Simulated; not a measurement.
Run report: ZnHO, geometry relaxation

System: ZnHO (slab, 3 atoms in the cell).
Method: DFT PBE+D3(BJ), scalar-relativistic, plane waves, PAW, PAW set soft_1.

The input holds or restrains some coordinates. Forces given for the steps count only the free coordinates.

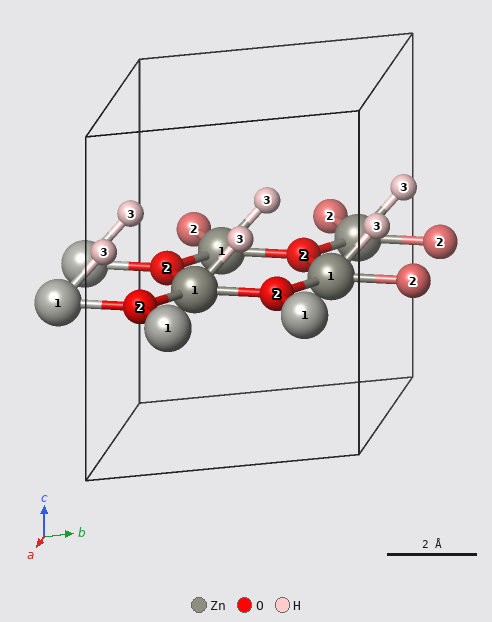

Figure 1. The structure as given in the input (ball-and-stick view of the 2 × 2 repeat of the cell, with the vacuum cut short, seen slightly off an axis; neighbours outside the cell are drawn fainter; atoms are numbered from 1 in the order of the input). An atom can appear more than once, as a periodic image.

## Input
```yaml
crystal:
  lattice:
    - [3.2718507662, 0.0, 0.0]
    - [-1.6359253831, 2.8335058809, 0.0]
    - [0.0, 0.0, 15.5]
  atoms:
    - { symbol: Zn, position: [0.3333333333, 0.6666666667, 0.2580645161] }
    - { symbol: O, position: [0.6666666667, 0.3333333333, 0.2580645161] }
    - { symbol: H, position: [0.3333333333, 1.0, 0.3277419355], spin: 1.0 }
basis:
  ecutwfc: 420
kpoints:
  mp_grid: { grid: [9, 9, 1] }
hamiltonian:
  xc: pbe
  pseudopotentials: { kind: paw, paw: { folder: soft_1 } }
  dispersion: d3bj
scf:
  occupations: { method: gaussian, width: 0.05 }
output:
  forces: true
  eigenvalues: true
  populations: true
magnetization:
  spin_polarized: true
relax:
  adjacent_minimum: "off"
  f_tol: 0.025
  max_steps: 30
  constraints: [{ sites: [] }, { sites: [2], fix: xy }]
efield:
  axis: 3
  dipole_correction: true
  ramp_width: 0.04
```

Hardware: 1 thread of Arm Neoverse V2, 24 GiB of memory available, shared host.

Launch command:
```bash
dft run input.yaml --threads 1 --pin off --max-ram 3072MiB --backend cpu --events-out ev --progress --plain --runs-dir out
```

## Log
```
Error: invalid value for `relax.constraints`: `sites: []` names no atom of the resolved cell
```

## What the run reported

| quantity | value |
| --- | --- |
| outcome | refused by the program |

The program refused the input: “invalid value for `relax.constraints`: `sites: []` names no atom of the resolved cell”

Timing: the PBE+D3(BJ) relaxation behind this (3 atoms in its input) lasted 0.05 s of wall time on one thread of Arm Neoverse V2. The machine was shared, and the program was a development build.
